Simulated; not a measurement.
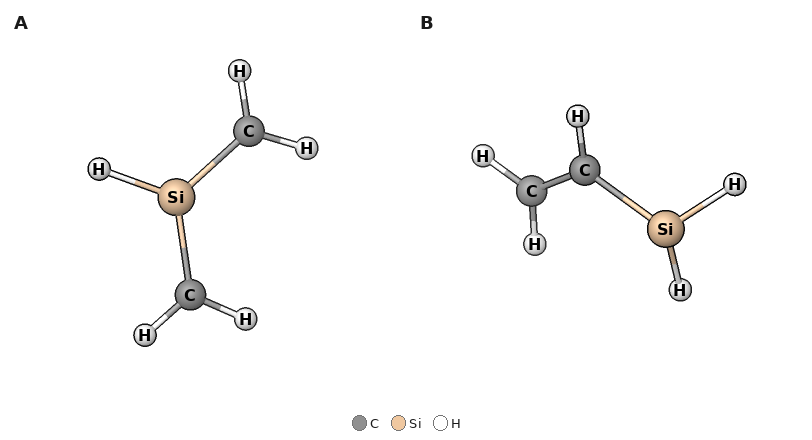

2 stationary structures of one formula. State: neutral, doublet. Geometries: PBE0-D4/def2-TZVP. Electronic energies: UHF-CCSD(T) (frozen core)/def2-TZVPP, without zero-point energy. No frequency run is at hand to confirm each as a minimum. Each is one conformer, not always the lowest.

> Which structure is the most stable?

B is lowest (C1); A lies 0.524 eV above it (C2v).

Give E(B) − E(A) in eV at these levels too: PBE-D4/def2-TZVPP; UHF-CCSD(T) (frozen core)/def2-TZVPP; ωB97M-V/def2-TZVPP; PBE0-D4/def2-TZVP; PBE0-D4/def2-TZVPP; r2SCAN-D4/def2-TZVPP; B3LYP-D4/def2-TZVPP.

| level | E(B) − E(A) (eV) |
| --- | --- |
| PBE-D4/def2-TZVPP | −0.445 |
| UHF-CCSD(T) (frozen core)/def2-TZVPP | −0.524 |
| ωB97M-V/def2-TZVPP | −0.489 |
| PBE0-D4/def2-TZVP | −0.490 |
| PBE0-D4/def2-TZVPP | −0.484 |
| r2SCAN-D4/def2-TZVPP | −0.362 |
| B3LYP-D4/def2-TZVPP | −0.452 |

The determinant isn't a pure spin state (⟨S²⟩ up to 1.05).

Cost: 14 timed runs behind this (inputs of 8 atoms) took 1.4 s to 1.7 min of wall time each (median 2.6 s), on 2 threads of Intel Xeon 6975P-C. The hosts were shared, so the times are rough. The program was a development build.
